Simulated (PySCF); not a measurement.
# BH₃: electronic structure in real space, part 3 of 4

Aim: take BH₃ and analyse its density (charges, bond critical points, surface potential), see where an electron leaves and enters, pull one bond apart with RHF, UHF and CASSCF, compute its lowest excited states and localise its valence orbitals.

PySCF 2.14.0; Gaussian basis, gas phase. Earlier steps stand in the parts before.

## Step 5: Stretching a bond (aug-cc-pvdz)

File input.py:

```python
import numpy as np
from pyscf import gto, scf, mcscf

mol = gto.M(atom='''
B      0.00000     0.00000     0.00000
H     -0.30093     1.12490     0.00000
H     -0.82373    -0.82307     0.00000
H      1.12466    -0.30184     0.00000
''', basis='aug-cc-pvdz', charge=0, spin=0, verbose=4)
# stretch the bond between atoms 1 and 2, from long to short, fragments rigid
a, b, move = 0, 1, [1]
xyz = mol.atom_coords(unit='Angstrom')
u = xyz[b] - xyz[a]
r0 = np.linalg.norm(u)
rows, last, dm_u = [], None, None
for r in [3.22, 2.53, 2.07, 1.78, 1.55, 1.38, 1.26, 1.15, 1.06]:
    new = xyz.copy()
    new[move] += u / r0 * (r - r0)
    m = mol.set_geom_(new, unit='Angstrom', inplace=False)
    rhf = scf.RHF(m).density_fit(auxbasis='def2-universal-jkfit').run()
    uhf = scf.UHF(m).density_fit(auxbasis='def2-universal-jkfit').newton()
    if dm_u is None:
        c = rhf.mo_coeff
        h = m.nelectron // 2 - 1
        ca, cb = c.copy(), c.copy()
        ca[:, h], cb[:, h] = (c[:, h] + c[:, h + 1]) / 2**.5, (c[:, h] - c[:, h + 1]) / 2**.5
        dm_u = np.array([x[:, :h + 1] @ x[:, :h + 1].T for x in (ca, cb)])
    uhf.kernel(dm0=dm_u)
    for _ in range(3):
        c, _, stable, _ = uhf.stability(return_status=True)
        if stable:
            break
        uhf.kernel(c, uhf.mo_occ)
    dm_u = uhf.make_rdm1()
    mc = mcscf.CASSCF(rhf, 2, 2)
    mc.natorb = True
    mc.fix_spin_(ss=0)
    guess = mcscf.addons.make_natural_orbitals(uhf)[1] if last is None else mcscf.project_init_guess(mc, last.mo_coeff, last.mol)
    mc.kernel(guess)
    last = mc
    act = slice(mc.ncore, mc.ncore + mc.ncas)
    print('r %.3f  RHF %.6f  UHF %.6f  <S^2> %.3f  CASSCF %.6f  occupations' % (r, rhf.e_tot, uhf.e_tot, uhf.spin_square()[0], mc.e_tot), mc.mo_occ[act].round(4))
    rows.append((new, rhf.e_tot, uhf.e_tot, uhf.spin_square()[0], mc.e_tot, mc.mo_occ[act], mc.mo_coeff[:, act], dm_u[0] - dm_u[1], rhf.converged and uhf.converged and mc.converged))
    np.savez('result.npz', **{k: [row[i] for row in rows] for i, k in enumerate('xyz rhf uhf s2 cas occ c spin ok'.split())})
```

Command:

```console
OMP_NUM_THREADS=1 python input.py
```

Output:

```text
[ENV] PYSCF_TMPDIR <dir>
[ENV] PYSCF_MAX_MEMORY 1650
[INPUT] verbose = 4
[INPUT] num. atoms = 4
[INPUT] num. electrons = 8
[INPUT] charge = 0
[INPUT] spin (= nelec alpha-beta = 2S) = 0
[INPUT] symmetry False subgroup None
[INPUT] Mole.unit = angstrom
[INPUT] Symbol           X                Y                Z      unit          X                Y                Z       unit  Magmom
[INPUT]  1 B      0.000000000000   0.000000000000   0.000000000000 AA    0.000000000000   0.000000000000   0.000000000000 Bohr   0.0
[INPUT]  2 H     -0.300930000000   1.124900000000   0.000000000000 AA   -0.568675282665   2.125752917523   0.000000000000 Bohr   0.0
[INPUT]  3 H     -0.823730000000  -0.823070000000   0.000000000000 AA   -1.556624100588  -1.555376881346   0.000000000000 Bohr   0.0
[INPUT]  4 H      1.124660000000  -0.301840000000   0.000000000000 AA    2.125299383253  -0.570394933439   0.000000000000 Bohr   0.0

nuclear repulsion = 7.60371288109917
number of shells = 23
number of NR pGTOs = 68
number of NR cGTOs = 50
basis = aug-cc-pvdz
ecp = {}
New geometry
   1 B      0.000000000000   0.000000000000   0.000000000000 AA    0.000000000000   0.000000000000   0.000000000000 Bohr
   2 H     -0.832143256018   3.110616916540   0.000000000000 AA   -1.572522850277   5.878214050699   0.000000000000 Bohr
   3 H     -0.823730000000  -0.823070000000   0.000000000000 AA   -1.556624100588  -1.555376881346   0.000000000000 Bohr
   4 H      1.124660000000  -0.301840000000   0.000000000000 AA    2.125299383253  -0.570394933439   0.000000000000 Bohr

******** <class 'pyscf.df.df_jk.DFRHF'> ********
method = DFRHF
initial guess = minao
damping factor = 0
level_shift factor = 0
DIIS = <class 'pyscf.scf.diis.CDIIS'>
diis_start_cycle = 1
diis_space = 8
diis_damp = 0
SCF conv_tol = 1e-09
SCF conv_tol_grad = None
SCF max_cycles = 50
direct_scf = False
Set gradient conv threshold to 3.16228e-05
Initial guess from minao.
******** <class 'pyscf.df.df.DF'> ********
auxbasis = def2-universal-jkfit
init E= -25.8688301612102
[... the frontier-level lines of each cycle are left out ...]
cycle= 1 E= -26.0434764795682  delta_E= -0.175  |g|= 0.353  |ddm|= 1.49
cycle= 2 E= -26.099238145635  delta_E= -0.0558  |g|= 0.28  |ddm|= 0.978
cycle= 3 E= -26.1523345078319  delta_E= -0.0531  |g|= 0.0455  |ddm|= 0.477
cycle= 4 E= -26.1539874908449  delta_E= -0.00165  |g|= 0.00889  |ddm|= 0.151
cycle= 5 E= -26.1540572090683  delta_E= -6.97e-05  |g|= 0.00182  |ddm|= 0.0545
cycle= 6 E= -26.1540600163965  delta_E= -2.81e-06  |g|= 0.000304  |ddm|= 0.0122
cycle= 7 E= -26.1540601279058  delta_E= -1.12e-07  |g|= 7.22e-05  |ddm|= 0.00114
cycle= 8 E= -26.1540601347506  delta_E= -6.84e-09  |g|= 1.14e-05  |ddm|= 0.000301
cycle= 9 E= -26.1540601348488  delta_E= -9.82e-11  |g|= 1.56e-06  |ddm|= 5.16e-05
Extra cycle  E= -26.1540601348504  delta_E= -1.53e-12  |g|= 4.63e-07  |ddm|= 4.71e-06
converged SCF energy = -26.1540601348504

******** <class 'pyscf.soscf.newton_ah.SecondOrderDFUHF'> ********
method = SecondOrderDFUHF
initial guess = minao
damping factor = 0
level_shift factor = 0
DIIS = <class 'pyscf.scf.diis.CDIIS'>
diis_start_cycle = 1
diis_space = 8
diis_damp = 0
SCF conv_tol = 1e-09
SCF conv_tol_grad = None
SCF max_cycles = 50
direct_scf = False
number electrons alpha = 4  beta = 4
******** <class 'pyscf.df.df_jk.DFUHF'> Newton solver flags ********
SCF tol = 1e-09
conv_tol_grad = None
max. SCF cycles = 50
direct_scf = False
max_cycle_inner = 12
max_stepsize = 0.05
ah_start_tol = 1e+09
ah_level_shift = 0
ah_conv_tol = 1e-12
ah_lindep = 1e-14
ah_start_cycle = 1
ah_max_cycle = 40
ah_grad_trust_region = 2.5
kf_interval = 4
kf_trust_region = 5
canonicalization = True
Set conv_tol_grad to 3.16228e-05
******** <class 'pyscf.df.df.DF'> ********
auxbasis = def2-universal-jkfit
Initial guess E= -26.2433790284275  |g|= 0.0593799
macro= 0  E= -26.2521659103777  delta_E= -0.00878688  |g|= 0.0065794  3 KF 9 JK
macro= 1  E= -26.2521700713612  delta_E= -4.16098e-06  |g|= 8.66283e-05  2 KF 7 JK
macro= 2  E= -26.2521700713611  delta_E= 3.55271e-14  |g|= 5.18768e-06  1 KF 2 JK
Canonicalize SCF orbitals
macro X = 3  E=-26.2521700713611  |g|= 5.18768e-06  total 7 KF 22 JK
converged SCF energy = -26.2521700713611  <S^2> = 0.97308862  2S+1 = 2.2118667
uhf_internal: lowest eigs of H = [0.119365   0.35069167 0.42114729]
<class 'pyscf.soscf.newton_ah.SecondOrderDFUHF'> wavefunction is stable in the internal stability analysis

******** <class 'pyscf.mcscf.df.DFCASSCF'> ********
CAS (1e+1e, 2o), ncore = 3, nvir = 45
max_cycle_macro = 50
max_cycle_micro = 4
conv_tol = 1e-07
conv_tol_grad = None
orbital rotation max_stepsize = 0.02
orbital rotation threshold for CI restart = 0.01
augmented hessian ah_max_cycle = 30
augmented hessian ah_conv_tol = 1e-12
augmented hessian ah_linear dependence = 1e-14
augmented hessian ah_level shift = 1e-08
augmented hessian ah_start_tol = 2.5
augmented hessian ah_start_cycle = 3
augmented hessian ah_grad_trust_region = 3
kf_trust_region = 3
kf_interval = 4
ci_response_space = 4
ci_grad_trust_region = 3
with_dep4 0
natorb = True
canonicalization = True
sorting_mo_energy = False
ao2mo_level = 2
internal_rotation = False
******** <class 'pyscf.fci.addons.SpinPenaltyFCISolver'> ********
max. cycles = 50
conv_tol = 1e-08
davidson only = True
linear dependence = 1e-12
level shift = 0.001
max iter space = 12
nroots = 1
pspace_size = 400
spin = None
DFCASCI/DFCASSCF: density fitting for JK matrix and 2e integral transformation
...
cycle= 2 E= -26.3785584030992  delta_E= -0.0131  |g|= 0.0397  |ddm|= 0.382
cycle= 3 E= -26.3792723786245  delta_E= -0.000714  |g|= 0.00669  |ddm|= 0.197
cycle= 4 E= -26.3792972825963  delta_E= -2.49e-05  |g|= 0.000572  |ddm|= 0.0362
cycle= 5 E= -26.379297491837  delta_E= -2.09e-07  |g|= 6.41e-05  |ddm|= 0.00267
cycle= 6 E= -26.3792974948466  delta_E= -3.01e-09  |g|= 9.09e-06  |ddm|= 0.000763
cycle= 7 E= -26.3792974949173  delta_E= -7.06e-11  |g|= 1.05e-06  |ddm|= 8.44e-05
Extra cycle  E= -26.3792974949179  delta_E= -6.89e-13  |g|= 3.29e-07  |ddm|= 8.99e-06
converged SCF energy = -26.3792974949179

******** <class 'pyscf.soscf.newton_ah.SecondOrderDFUHF'> ********
method = SecondOrderDFUHF
initial guess = minao
damping factor = 0
level_shift factor = 0
DIIS = <class 'pyscf.scf.diis.CDIIS'>
diis_start_cycle = 1
diis_space = 8
diis_damp = 0
SCF conv_tol = 1e-09
SCF conv_tol_grad = None
SCF max_cycles = 50
direct_scf = False
number electrons alpha = 4  beta = 4
******** <class 'pyscf.df.df_jk.DFUHF'> Newton solver flags ********
SCF tol = 1e-09
conv_tol_grad = None
max. SCF cycles = 50
direct_scf = False
max_cycle_inner = 12
max_stepsize = 0.05
ah_start_tol = 1e+09
ah_level_shift = 0
ah_conv_tol = 1e-12
ah_lindep = 1e-14
ah_start_cycle = 1
ah_max_cycle = 40
ah_grad_trust_region = 2.5
kf_interval = 4
kf_trust_region = 5
canonicalization = True
Set conv_tol_grad to 3.16228e-05
******** <class 'pyscf.df.df.DF'> ********
auxbasis = def2-universal-jkfit
Initial guess E= -26.3790944019698  |g|= 0.0140711
macro= 0  E= -26.3792974949097  delta_E= -0.000203093  |g|= 0.000201223  2 KF 7 JK
macro= 1  E= -26.37929749491  delta_E= -3.41061e-13  |g|= 4.44247e-06  1 KF 2 JK
Canonicalize SCF orbitals
macro X = 2  E=-26.37929749491  |g|= 4.44247e-06  total 4 KF 12 JK
converged SCF energy = -26.37929749491  <S^2> = -7.1054274e-15  2S+1 = 1
uhf_internal: lowest eigs of H = [0.52004786 0.54412773 0.76784248]
<class 'pyscf.soscf.newton_ah.SecondOrderDFUHF'> wavefunction is stable in the internal stability analysis

******** <class 'pyscf.mcscf.df.DFCASSCF'> ********
CAS (1e+1e, 2o), ncore = 3, nvir = 45
max_cycle_macro = 50
max_cycle_micro = 4
conv_tol = 1e-07
conv_tol_grad = None
orbital rotation max_stepsize = 0.02
orbital rotation threshold for CI restart = 0.01
augmented hessian ah_max_cycle = 30
augmented hessian ah_conv_tol = 1e-12
augmented hessian ah_linear dependence = 1e-14
augmented hessian ah_level shift = 1e-08
augmented hessian ah_start_tol = 2.5
augmented hessian ah_start_cycle = 3
augmented hessian ah_grad_trust_region = 3
kf_trust_region = 3
kf_interval = 4
ci_response_space = 4
ci_grad_trust_region = 3
with_dep4 0
natorb = True
canonicalization = True
sorting_mo_energy = False
ao2mo_level = 2
internal_rotation = False
******** <class 'pyscf.fci.addons.SpinPenaltyFCISolver'> ********
max. cycles = 50
conv_tol = 1e-08
davidson only = True
linear dependence = 1e-12
level shift = 0.001
max iter space = 12
nroots = 1
pspace_size = 400
spin = None
DFCASCI/DFCASSCF: density fitting for JK matrix and 2e integral transformation
CASCI E = -26.3753262583833  S^2 = 0.0000000
Set conv_tol_grad to 0.000316228
macro iter   1 ( 17 JK    4 micro), CASSCF E = -26.3899832501370  dE = -1.46569918e-02  S^2 = 0.0000000
               |grad[o]|=0.411  |grad[c]|=0.0132  |ddm|=0.0217  |maxRot[o]|=0.0421
macro iter   2 ( 12 JK    4 micro), CASSCF E = -26.3900944523767  dE = -1.11202240e-04  S^2 = 0.0000000
               |grad[o]|=0.024  |grad[c]|=0.000262  |ddm|=0.000664  |maxRot[o]|=0.0533
macro iter   3 (  6 JK    2 micro), CASSCF E = -26.3900945569522  dE = -1.04575431e-07  S^2 = 0.0000000
               |grad[o]|=0.000263  |grad[c]|=1.54e-05  |ddm|=8.56e-05  |maxRot[o]|=0.00175
macro iter   4 (  1 JK    1 micro), CASSCF E = -26.3900945569522  dE =  0.00000000e+00  S^2 = 0.0000000
               |grad[o]|=1.95e-05  |grad[c]|=8.82e-07  |ddm|=    0  |maxRot[o]|=    0
1-step CASSCF converged in   4 macro ( 36 JK  11 micro) steps
CASSCF canonicalization
Natural occ [1.98929748 0.01070252]
Natural orbital (expansion on meta-Lowdin AOs) in CAS space
               #1        #2
0 B 1s          -0.00755  -0.00285
0 B 2s           0.33687   0.46950
0 B 3s          -0.04033   0.00503
0 B 4s          -0.00585   0.02919
0 B 2px         -0.15897  -0.13143
0 B 2py          0.59425   0.49130
0 B 2pz         -0.00001  -0.00031
0 B 3px          0.01566   0.01942
0 B 3py         -0.05853  -0.07259
0 B 3pz          0.00000   0.00003
0 B 4px          0.00424  -0.00101
0 B 4py         -0.01586   0.00379
0 B 4pz         -0.00000  -0.00000
0 B 3dxy        -0.01259  -0.04975
0 B 3dyz        -0.00000  -0.00020
0 B 3dz^2       -0.01135  -0.05887
0 B 3dxz         0.00000   0.00005
0 B 3dx2-y2     -0.02185  -0.08632
0 B 4dxy         0.00413  -0.01351
0 B 4dyz         0.00000   0.00002
0 B 4dz^2        0.00337  -0.01975
0 B 4dxz        -0.00000  -0.00000
0 B 4dx2-y2      0.00717  -0.02345
1 H 1s           0.69894  -0.68985
1 H 2s          -0.06570   0.03244
1 H 3s           0.03772  -0.00703
1 H 2px          0.01005   0.01003
1 H 2py         -0.03757  -0.03750
1 H 2pz          0.00000  -0.00025
1 H 3px         -0.00424  -0.02844
1 H 3py          0.01585   0.10632
1 H 3pz          0.00000   0.00010
2 H 1s          -0.04380  -0.02040
2 H 2s          -0.01187   0.03243
2 H 3s          -0.01095   0.00889
2 H 2px          0.01076   0.01757
2 H 2py         -0.00921  -0.04339
2 H 2pz          0.00000   0.00003
2 H 3px          0.01570   0.02405
2 H 3py         -0.01279  -0.01751
2 H 3pz          0.00000   0.00002
3 H 1s          -0.04380  -0.02040
3 H 2s          -0.01187   0.03243
3 H 3s          -0.01095   0.00889
3 H 2px         -0.00473   0.00645
3 H 2py         -0.01336  -0.04637
3 H 2pz          0.00000   0.00003
3 H 3px         -0.00722  -0.01209
3 H 3py         -0.01892  -0.02718
3 H 3pz          0.00000   0.00002
<CAS-nat-orb|mo-hf>  4      2        0.56851179
<CAS-nat-orb|mo-hf>  4      3        0.82265403
<CAS-nat-orb|mo-hf>  5      22      -0.40771343
<CAS-nat-orb|mo-hf>  5      33      -0.58886727
CASSCF energy = -26.3900945569522
CASCI E = -26.3900945569522  E(CI) = -1.83778389660525  S^2 = 0.0000000
r 1.060  RHF -26.379297  UHF -26.379297  <S^2> -0.000  CASSCF -26.390095  occupations [1.9893 0.0107]
```

It took 8.3 s on 1 thread of Intel Xeon Platinum 8488C (Sapphire Rapids), shared host; peak memory 0.2 GiB.

## Step 6: Post-processing

Energies in eV, each from its own lowest point:

```
B1–H2 (Å)   RHF   UHF  CASSCF  ⟨S²⟩ (UHF)  unpaired electrons (CASSCF)
     3.22  6.40  3.73    4.03        0.97                         1.53
     2.53  4.70  3.55    3.42        0.82                         0.56
     2.07  3.09  2.93    2.41        0.39                         0.14
     1.78  1.88  1.88    1.49        0.00                         0.04
     1.55  0.90  0.90    0.70        0.00                         0.01
     1.38  0.28  0.28    0.20        0.00                         0.01
     1.26  0.01  0.01    0.00        0.00                         0.00
     1.15  0.00  0.00    0.05        0.00                         0.00
     1.06  0.27  0.27    0.36        0.00                         0.00
```

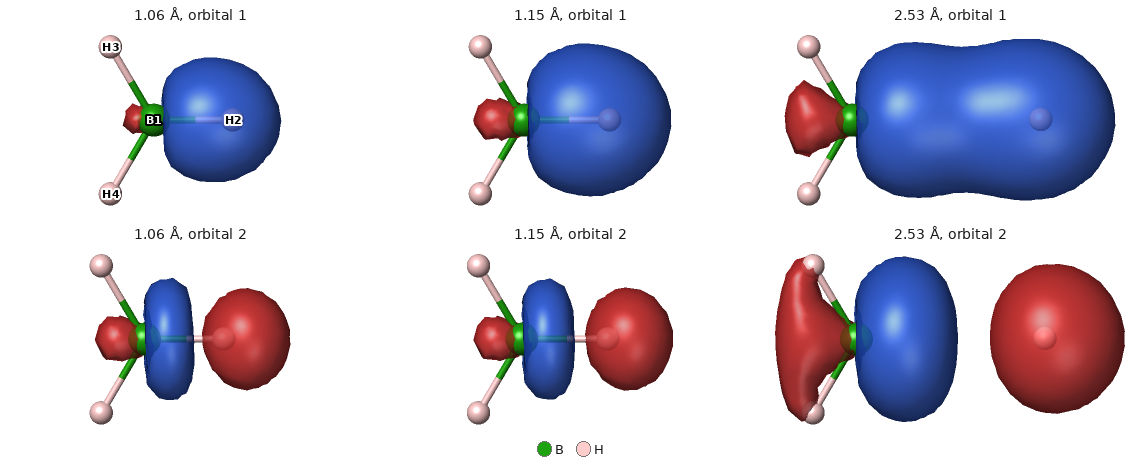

Rigid stretch of the B1–H2 bond. The two CASSCF(2,2) natural orbitals nearest half filling (orbital 1 the more occupied).

> How do the occupations change along the stretch?

1.06 Å: 1.99 and 0.01; 1.15 Å: 1.99 and 0.01; 2.53 Å: 1.68 and 0.32. At the longest distance computed (3.22 Å) they are 1.35 and 0.65, and the effective number of unpaired electrons is 1.5.

> Where does the UHF solution part from RHF?

Between 1.78 Å (⟨S²⟩ = 0, the two coincide) and 2.07 Å (⟨S²⟩ = 0.39); at 3.22 Å ⟨S²⟩ is 0.97 and UHF lies 2.7 eV below RHF.

> How much energy does the stretch cost?

By CASSCF, 4.0 eV from the lowest point of the scan (1.26 Å) to 3.22 Å; RHF gives 6.4 eV from its own lowest point. The fragments aren't relaxed and dynamic correlation is missing, so this isn't a bond dissociation energy.

(Continued in part 4 of 4.)
